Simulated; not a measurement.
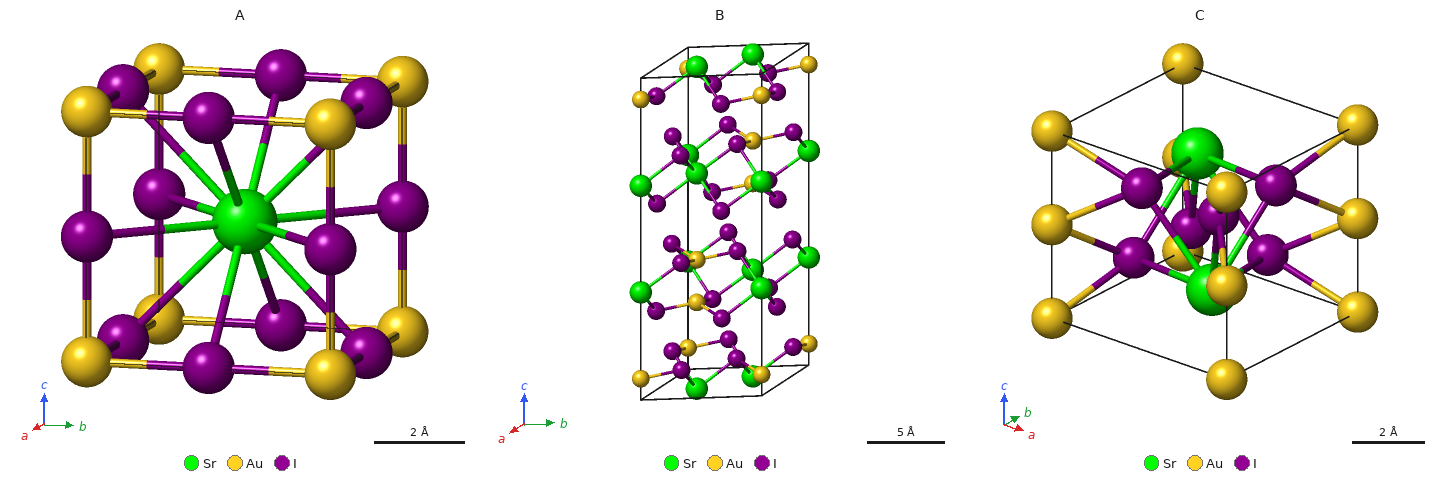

Three structures of SrAuI$_{3}$, each relaxed to rest (conventional cells in solid outline, small ones repeated, each panel with its own scale). Method: DFT, PBEsol, plane waves, PAW, without spin polarisation.

Question: What are the structures shown?

Answer: A: cubic perovskite, Pm-3m; B: 30 atoms a cell on a rhombohedral (trigonal R) lattice, R-3; C: 10 atoms a cell on a primitive hexagonal lattice, P6_3/mmc.

Question: Which of these is lowest in energy, and how far above it do the others lie?

Answer: B, then C (+181 meV/atom) and A (+293 meV/atom), energies at zero smearing.

Question: Collect the results in a table.

Answer:
| panel | structure | E − E(lowest) (meV/atom) | volume (Å³/atom) | gap (eV) |
| --- | --- | --- | --- | --- |
| B | R-3 | 0 | 39.3 | 2.12 |
| C | P6_3/mmc | 181 | 33.8 | metal |
| A | Pm-3m | 293 | 36.1 | metal |

Some of these may be structure types tried for this composition rather than known phases, and the most stable form need not be among them. Gaps are taken on the k-mesh or band path of each run.

Cost: 3 timed runs behind this (PBEsol relaxation; inputs of 10 atoms) took 42 s to 4.2 min of wall time each, on 2 threads of AMD EPYC 7R13 (Zen 3). Launch command: `dft run input.yaml --threads 2 --pin off --max-ram 20275MiB --backend cpu --events-out ev --progress --plain --runs-dir out`. The hosts were shared, so the times are rough. The program was a development build.
